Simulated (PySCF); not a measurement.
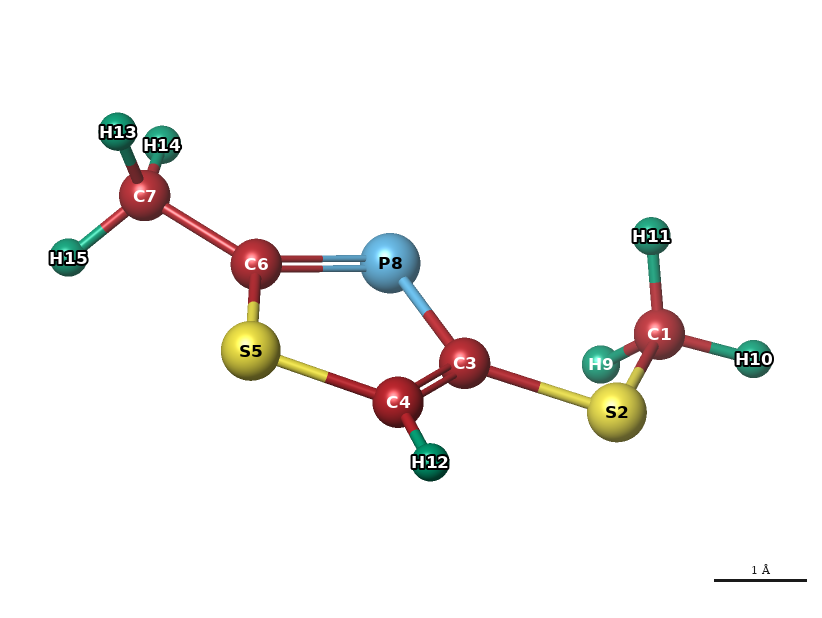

Orthographic view with a scale bar. The geometry was computed by an optimisation with GFN2-xTB. No frequency run is at hand to confirm it as a minimum.

Write Cartesian coordinates in Å in the frame of the picture: x to the right, y up, z towards the viewer, origin at the mean of the atomic positions.

```xyz
15
C5H7PS2
C    2.87  -0.34  -1.16
S    2.40  -1.20   0.37
C    0.73  -0.66   0.55
C    0.00  -1.09   1.61
S   -1.61  -0.53   1.72
C   -1.55   0.42   0.28
C   -2.77   1.18  -0.12
P   -0.08   0.43  -0.60
H    2.23  -0.68  -1.98
H    3.90  -0.62  -1.36
H    2.78   0.73  -1.02
H    0.36  -1.75   2.38
H   -3.07   1.88   0.66
H   -2.58   1.73  -1.04
H   -3.61   0.50  -0.29
```

The TDDFT CAM-B3LYP/def2-SVPD run behind this (15 atoms in its input) took 2.2 min on one thread (processor not recorded).
